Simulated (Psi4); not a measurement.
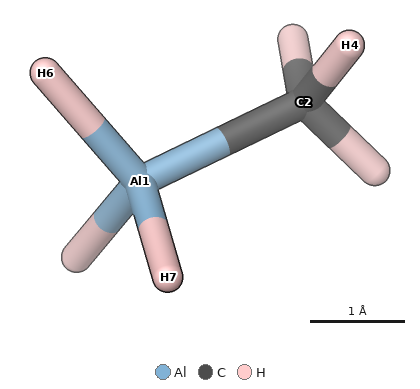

Figure 1. The input geometry (stick view, seen at a tilt; atoms are numbered from 1 in the order of the input). Sticks mark near contacts. Bond lengths as drawn: Al–C 2.05 Å, Al–H 1.62 to 1.63 Å and C–H 1.10 Å.

## Property calculation of CH6Al (charge −1)

System: CH6Al, charge −1.
Method: OMP3/pcseg-1, RHF (Psi4 1.11).

The run did not end well. The geometry comes from this level: GFN2-xTB.

### Input file (input.dat)
```
memory 1.6 GB

molecule m {
  -1 1
  Al
  C 1 2.049248
  H 2 1.100086 1 113.72128
  H 2 1.100751 3 105.09571 1 124.60955
  H 2 1.100523 3 105.07034 4 110.55009
  H 1 1.625451 2 109.41406 3 176.99401
  H 1 1.623717 6 109.45468 2 119.92408
  H 1 1.625604 7 109.4934 6 -120.00812
}

set basis pcseg-1
set scf_type df
set freeze_core true
set mp_type df

energy_value, wavefunction = energy("omp3", return_wfn=True)
oeprop(wavefunction, "ESP_AT_NUCLEI", "MBIS_CHARGES", "QUADRUPOLE", title="OMP3")
```

Command:
```bash
psi4 input.dat output.dat -n 1
```

### Log
```
Psi4 1.11 release

    For method 'OMP3', SCF Algorithm Type (re)set to DISK_DF.

   => Loading Basis Set <=

    Name: PCSEG-1
    Role: ORBITAL
    Keyword: BASIS

         ---------------------------------------------------------
                                   SCF
                              RHF Reference
                        1 Threads,   1525 MiB Core
         ---------------------------------------------------------

  ==> Geometry <==

    Molecular point group: c1
    Full point group: C1

    Geometry (in Angstrom), charge = -1, multiplicity = 1:

       Center              X                  Y                   Z               Mass
    ------------   -----------------  -----------------  -----------------  -----------------
         AL           0.000068453045    -0.000159495250    -0.676912122771    26.981538530000
         C            0.000068453045    -0.000159495250     1.372335877229    12.000000000000
         H            0.000068453045    -1.007302798170     1.814887088705     1.007825032230
         H           -0.874632647358     0.505125060331     1.809643854341     1.007825032230
         H            0.872254200323     0.506034032455     1.813029657857     1.007825032230
         H           -0.080324171827     1.530760820288    -1.217199978217     1.007825032230
         H           -1.284953785351    -0.832604034407    -1.217477412210     1.007825032230
         H            1.364940264392    -0.695843983662    -1.220728632257     1.007825032230

  Running in c1 symmetry.

  Rotational constants: A =      1.65727  B =      0.30950  C =      0.30946 [cm^-1]
  Rotational constants: A =  49683.61344  B =   9278.60255  C =   9277.44800 [MHz]
  Nuclear repulsion =   55.212203501284712

  Charge       = -1
  Multiplicity = 1
  Electrons    = 26
  Nalpha       = 13
  Nbeta        = 13

  ==> Algorithm <==

  SCF Algorithm Type is DISK_DF.
  DIIS enabled.
  MOM disabled.
  Fractional occupation disabled.
  Guess Type is SAD.
  Energy threshold   = 1.00e-08
  Density threshold  = 1.00e-08
  Integral threshold = 1.00e-12

  ==> Primary Basis <==

  Basis Set: PCSEG-1
    Blend: PCSEG-1
    Number of shells: 32
    Number of basis functions: 62
    Number of Cartesian functions: 64
    Spherical Harmonics?: true
    Max angular momentum: 2

   => Loading Basis Set <=

    Name: (PCSEG-1 AUX)
    Role: JKFIT
    Keyword: DF_BASIS_SCF

  ==> Integral Setup <==

  ==> DiskDFJK: Density-Fitted J/K Matrices <==

    J tasked:                  Yes
    K tasked:                  Yes
    wK tasked:                  No
    Integrals threads:           1
    Memory [MiB]:             1144
    Algorithm:                Core
    Integral Cache:           SAVE
    Schwarz Cutoff:          1E-12
    Fitting Condition:       1E-10

   => Auxiliary Basis Set <=

  Basis Set: (PCSEG-1 AUX)
    Blend: DEF2-UNIVERSAL-JKFIT
    Number of shells: 99
    Number of basis functions: 311
    Number of Cartesian functions: 364
    Spherical Harmonics?: true
    Max angular momentum: 4

  Minimum eigenvalue in the overlap matrix is 1.2757829602E-02.
  Reciprocal condition number of the overlap matrix is 2.4090112416E-03.
    Using symmetric orthogonalization.

  ==> Pre-Iterations <==

  SCF Guess: Superposition of Atomic Densities via on-the-fly atomic UHF (no occupation information).

   -------------------------
    Irrep   Nso     Nmo
   -------------------------
     A         62      62
   -------------------------
    Total      62      62
   -------------------------

  ==> Iterations <==

                           Total Energy        Delta E     RMS |[F,P]|

   @DF-RHF iter SAD:  -282.30365806001817   -2.82304e+02   0.00000e+00
   @DF-RHF iter   1:  -283.12940135459638   -8.25743e-01   6.76037e-03 ADIIS/DIIS
   @DF-RHF iter   2:  -283.22259989923782   -9.31985e-02   3.19535e-03 ADIIS/DIIS
   @DF-RHF iter   3:  -283.24431371951448   -2.17138e-02   4.22533e-04 ADIIS/DIIS
   @DF-RHF iter   4:  -283.24520869940284   -8.94980e-04   8.75343e-05 DIIS
   @DF-RHF iter   5:  -283.24524895376828   -4.02544e-05   1.81553e-05 DIIS
   @DF-RHF iter   6:  -283.24525172556628   -2.77180e-06   3.60915e-06 DIIS
   @DF-RHF iter   7:  -283.24525184342309   -1.17857e-07   7.42569e-07 DIIS
   @DF-RHF iter   8:  -283.24525184805555   -4.63245e-09   1.11114e-07 DIIS
   @DF-RHF iter   9:  -283.24525184814684   -9.12905e-11   1.44628e-08 DIIS
   @DF-RHF iter  10:  -283.24525184814865   -1.81899e-12   2.23469e-09 DIIS
  Energy and wave function converged.

  ==> Post-Iterations <==

    Orbital Energies [Eh]
    ---------------------

    Doubly Occupied:

       1A    -58.190161     2A    -10.996185     3A     -4.626602
       4A     -2.949729     5A     -2.949722     6A     -2.949489
       7A     -0.723841     8A     -0.350421     9A     -0.345930
      10A     -0.345719    11A     -0.195348    12A     -0.193862
      13A     -0.193723

    Virtual:

      14A      0.277152    15A      0.294632    16A      0.294713
      17A      0.350385    18A      0.407080    19A      0.407204
      20A      0.446104    21A      0.491013    22A      0.513476
      23A      0.513589    24A      0.613475    25A      0.751905
      26A      0.752126    27A      0.864081    28A      0.894606
      29A      0.894712    30A      1.002243    31A      1.079404
      32A      1.079747    33A      1.105035    34A      1.105764
      35A      1.134361    36A      1.306625    37A      1.374118
      38A      1.375202    39A      1.475480    40A      1.843693
      41A      1.844103    42A      2.330350    43A      2.364329
      44A      2.380912    45A      2.397197    46A      2.397332
      47A      2.445754    48A      2.445940    49A      2.502017
      50A      2.512624    51A      2.512988    52A      2.632473
      53A      2.633149    54A      2.757490    55A      2.962509
      56A      2.963594    57A      3.063827    58A      3.170299
      59A      3.170554    60A      3.514897    61A      3.785094
      62A      3.785749

    Final Occupation by Irrep:
              A
    DOCC [    13 ]
    NA   [    13 ]
    NB   [    13 ]

  @DF-RHF Final Energy:  -283.24525184814865

   => Energetics <=

    Nuclear Repulsion Energy =             55.2122035012847121
    One-Electron Energy =                -506.8934475975376017
    Two-Electron Energy =                 168.4359922481042418
    Total Energy =                       -283.2452518481486550

Computation Completed

Properties will be evaluated at   0.000000,   0.000000,   0.000000 [a0]

Properties computed using the SCF density matrix

 Multipole Moments:

 ------------------------------------------------------------------------------------
     Multipole            Electronic (a.u.)      Nuclear  (a.u.)        Total (a.u.)
 ------------------------------------------------------------------------------------

 L = 1.  Multiply by 2.5417464519 to convert [e a0] to [Debye]
 Dipole X            :          0.0015517           -0.0025456           -0.0009939
 Dipole Y            :         -0.0080682            0.0059313           -0.0021369
 Dipole Z            :         -1.1482640            2.2984970            1.1502331
 Magnitude           :                                                    1.1502355

 ------------------------------------------------------------------------------------

	total time  =          5 seconds =       0.08 minutes
  Constructing Basis Sets for DFOCC...

   => Loading Basis Set <=

    Name: (PCSEG-1 AUX)
    Role: JKFIT
    Keyword: DF_BASIS_SCF

   => Loading Basis Set <=

    Name: (PCSEG-1 AUX)
    Role: RIFIT
    Keyword: DF_BASIS_CC

  Module DFOCC Options:
  ----------------------------------------------------------------------------
  ACTIVE                        => (empty)
  BASIS_RELATIVISTIC            => (empty)
  BENCH                         => (empty)
  CC_DIIS_MAX_VECS              => (empty)
  CC_DIIS_MIN_VECS              => (empty)
  CC_LAMBDA                     => (empty)
  CC_MAXITER                    => (empty)
  CC_TYPE                       => (empty)
  CHOLESKY                      => FALSE           !
  CHOLESKY_TOLERANCE            => (empty)
  CI_TYPE                       => (empty)
  COMPUT_S2                     => (empty)
  CUBEPROP_BASIS_FUNCTIONS      => (empty)
  CUBEPROP_FILEPATH             => (empty)
  CUBEPROP_ISOCONTOUR_THRESHOLD => (empty)
  CUBEPROP_ORBITALS             => (empty)
  CUBEPROP_TASKS                => (empty)
  CUBIC_BASIS_TOLERANCE         => (empty)
  CUBIC_BLOCK_MAX_POINTS        => (empty)
  CUBIC_GRID_OVERAGE            => (empty)
  CUBIC_GRID_SPACING            => (empty)
  CUTOFF                        => (empty)
  DDX                           => (empty)
  DEBUG                         => (empty)
  DERTYPE                       => (empty)
  DF_BASIS_CC                   => (empty)
  DIE_IF_NOT_CONVERGED          => (empty)
  DKH_ORDER                     => (empty)
  DOCC                          => (empty)
  DO_DIIS                       => (empty)
  DO_LEVEL_SHIFT                => (empty)
  DO_SCS                        => FALSE           !
  DO_SOS                        => FALSE           !
  E3_SCALE                      => (empty)
  EKT_IP                        => (empty)
  EXTERNAL_POTENTIAL_SYMMETRY   => (empty)
  E_CONVERGENCE                 => 1e-06           !
  FREEZE_CORE                   => TRUE            !
  FREEZE_CORE_POLICY            => (empty)
  FROZEN_DOCC                   => (empty)
  FROZEN_UOCC                   => (empty)
  HESS_TYPE                     => (empty)
  INTEGRAL_CUTOFF               => (empty)
  INTEGRAL_PACKAGE              => (empty)
  LEVEL_SHIFT                   => (empty)
  LINEQ_SOLVER                  => (empty)
  LITERAL_CFOUR                 => (empty)
  LS_THC_BASIS_TOLERANCE        => (empty)
  LS_THC_DF                     => (empty)
  LS_THC_PRUNING_SCHEME         => (empty)
  LS_THC_RADIAL_POINTS          => (empty)
  LS_THC_SPHERICAL_POINTS       => (empty)
  LS_THC_S_EPSILON              => (empty)
  LS_THC_WEIGHTS_TOLERANCE      => (empty)
  MAT_NUM_COLUMN_PRINT          => (empty)
  MAX_MOGRAD_CONVERGENCE        => (empty)
  MAX_RADIAL_MOMENT             => (empty)
  MBIS_D_CONVERGENCE            => (empty)
  MBIS_MAXITER                  => (empty)
  MBIS_PRUNING_SCHEME           => (empty)
  MBIS_RADIAL_POINTS            => (empty)
  MBIS_SPHERICAL_POINTS         => (empty)
  MOLDEN_WITH_VIRTUAL           => (empty)
  MOLDEN_WRITE                  => (empty)
  MO_DIIS_NUM_VECS              => (empty)
  MO_MAXITER                    => (empty)
  MO_STEP_MAX                   => (empty)
  MP2_AMP_TYPE                  => (empty)
  MP2_OS_SCALE                  => (empty)
  MP2_SOS_SCALE                 => (empty)
  MP2_SOS_SCALE2                => (empty)
  MP2_SS_SCALE                  => (empty)
  MP2_TYPE                      => (empty)
  MP_TYPE                       => DF              !
  NAT_ORBS                      => FALSE           !
  NUM_FROZEN_DOCC               => (empty)
  NUM_FROZEN_UOCC               => (empty)
  NUM_GPUS                      => (empty)
  OCC_ORBS_PRINT                => (empty)
  OEPROP                        => (empty)
  OO_SCALE                      => (empty)
  OPT_METHOD                    => (empty)
  ORBITAL_OPTIMIZER_PACKAGE     => (empty)
  ORB_OPT                       => TRUE            !
  ORB_RESP_SOLVER               => (empty)
  ORTH_TYPE                     => (empty)
  PARENT_SYMMETRY               => (empty)
  PCG_BETA_TYPE                 => (empty)
  PCG_CONVERGENCE               => (empty)
  PCG_MAXITER                   => (empty)
  PCM                           => (empty)
  PE                            => (empty)
  PPL_TYPE                      => (empty)
  PRINT                         => (empty)
  PRINT_NOONS                   => (empty)
  PROPERTIES                    => (empty)
  PROPERTIES_ORIGIN             => (empty)
  PUREAM                        => (empty)
  QCHF                          => (empty)
  QC_MODULE                     => (empty)
  RAS1                          => (empty)
  RAS2                          => (empty)
  RAS3                          => (empty)
  RAS4                          => (empty)
  READ_SCF_3INDEX               => (empty)
  REGULARIZATION                => (empty)
  REG_PARAM                     => (empty)
  RELATIVISTIC                  => (empty)
  REMP_A                        => (empty)
  RESTRICTED_DOCC               => (empty)
  RESTRICTED_UOCC               => (empty)
  RMS_MOGRAD_CONVERGENCE        => (empty)
  R_CONVERGENCE                 => (empty)
  SCF_TYPE                      => DISK_DF         !
  SCREENING                     => (empty)
  SCS_TYPE                      => (empty)
  SOCC                          => (empty)
  SOS_TYPE                      => (empty)
  TRIPLES_IABC_TYPE             => (empty)
  WFN                           => (empty)
  WFN_TYPE                      => DF-OMP3         !
  WRITER_FILE_LABEL             => (empty)
  ZORA_BASIS_TOLERANCE          => (empty)
  ZORA_NR_DEBUG                 => (empty)
  ZORA_PRUNING_SCHEME           => (empty)
  ZORA_RADIAL_POINTS            => (empty)
  ZORA_SPHERICAL_POINTS         => (empty)

	Warning: cc_lambda option is changed to TRUE
	For this residual convergence, default PCG convergence is:     1.00e-07
	For this energy convergence, default RMS orbital gradient is:     3.16e-07
	For this energy convergence, default MAX orbital gradient is:     2.00e-06

 ==============================================================================
 ==============================================================================
 ==============================================================================

                     DF-OMP3 (DF-OO-MP3)

 ==============================================================================
 ==============================================================================
 ==============================================================================

	MO Hessian type is changed to 'APPROX_DIAG'
	MO spaces...

	 FC   OCC   VIR   FV
	----------------------
	  6    7    49    0
	Reading DF integrals from disk ...
	Number of basis functions in the DF-HF basis: 311
	Number of basis functions in the DF-CC basis: 194

	Total memory requirement for DF+CC int:      7.72 MB

	Computing DF-MP2 energy using SCF MOs (Canonical DF-MP2)...
	=======================================================================
	Nuclear Repulsion Energy (a.u.)    :    55.21220350128471
	DF-HF Energy (a.u.)                :  -283.24525184814865
	REF Energy (a.u.)                  :  -283.24525184814865
	DF-MP2 Correlation Energy (a.u.)   :    -0.23667900589542
	DF-MP2 Total Energy (a.u.)         :  -283.48193085404409
	=======================================================================

	Computing DF-MP3 energy using SCF MOs (Canonical DF-MP3)...
	=======================================================================
	Nuclear Repulsion Energy (a.u.)    :    55.21220350128471
	SCF Energy (a.u.)                  :  -283.24525184814865
	REF Energy (a.u.)                  :  -283.24525184814865
	3rd Order Energy (a.u.)            :    -0.03117208019353
	DF-MP2.5 Correlation Energy (a.u.) :    -0.25226504599220
	DF-MP2.5 Total Energy (a.u.)       :  -283.49751689414086
	DF-MP3 Correlation Energy (a.u.)   :    -0.26785108608896
	DF-MP3 Total Energy (a.u.)         :  -283.51310293423762
	=======================================================================

	Number of independent-pairs: 679

 ==============================================================================
 ================ Performing DF-OMP3 iterations... ============================
 ==============================================================================
	            Minimizing DF-MP3-L Functional
	            ------------------------------
 Iter       E_total           DE           RMS MO Grad      MAX MO Grad      RMS T2
 ----    ---------------    ----------     -----------      -----------     ----------
	trying to launch coupled DIIS for DF-OMP2.5/DF-OMP3...
	successfully set the error vectors...
	successfully set the guess vectors...
	successfully fired up coupled DIIS...
   1     -283.5143772429     -1.27e-03       5.92e-04         4.06e-03        3.14e-06
   2     -283.5145192960     -1.42e-04       3.08e-04         2.62e-03        9.71e-07
   3     -283.5145632887     -4.40e-05       1.77e-04         1.86e-03        3.58e-07
   4     -283.5145854675     -2.22e-05       1.26e-04         1.32e-03        1.42e-07
   5     -283.5145991385     -1.37e-05       9.45e-05         1.09e-03        7.42e-08
   6     -283.5146082763     -9.14e-06       7.68e-05         9.38e-04        4.60e-08
   7     -283.5146146481     -6.37e-06       6.40e-05         8.07e-04        3.53e-08
   8     -283.5146192034     -4.56e-06       5.45e-05         6.95e-04        2.84e-08
   9     -283.5146225162     -3.31e-06       4.69e-05         5.99e-04        2.41e-08
  10     -283.5146249543     -2.44e-06       4.06e-05         5.17e-04        2.07e-08
[... 62 lines of further cycles ...]
  73     -283.5146325328     -5.05e-11       2.95e-07         6.86e-06        2.82e-11
  74     -283.5146325328     -4.50e-11       2.80e-07         6.54e-06        2.67e-11
  75     -283.5146325329     -4.10e-11       2.66e-07         6.23e-06        2.54e-11
  76     -283.5146325329     -3.67e-11       2.52e-07         5.93e-06        2.41e-11
  77     -283.5146325329     -3.34e-11       2.40e-07         5.66e-06        2.28e-11
  78     -283.5146325330     -3.01e-11       2.28e-07         5.39e-06        2.17e-11
  79     -283.5146325330     -2.68e-11       2.17e-07         5.14e-06        2.06e-11
  80     -283.5146325330     -2.44e-11       2.06e-07         4.89e-06        1.96e-11
  81     -283.5146325330     -2.23e-11       1.96e-07         4.66e-06        1.86e-11
  82     -283.5146325331     -2.01e-11       1.86e-07         4.45e-06        1.77e-11
```

### Outcome

| quantity | value |
| --- | --- |
| outcome | stopped at the time limit |
| hardware | 1 thread of Intel Xeon @ 2.50GHz (Skylake/Cascade Lake), 189 GiB of memory available, shared host |
| wall time | 4.7 min (CPU time 2 min; the host was busy) |
| peak memory | 0.21 GiB |

### Diagnosis

The run was cut off by its time limit, so the output is incomplete.
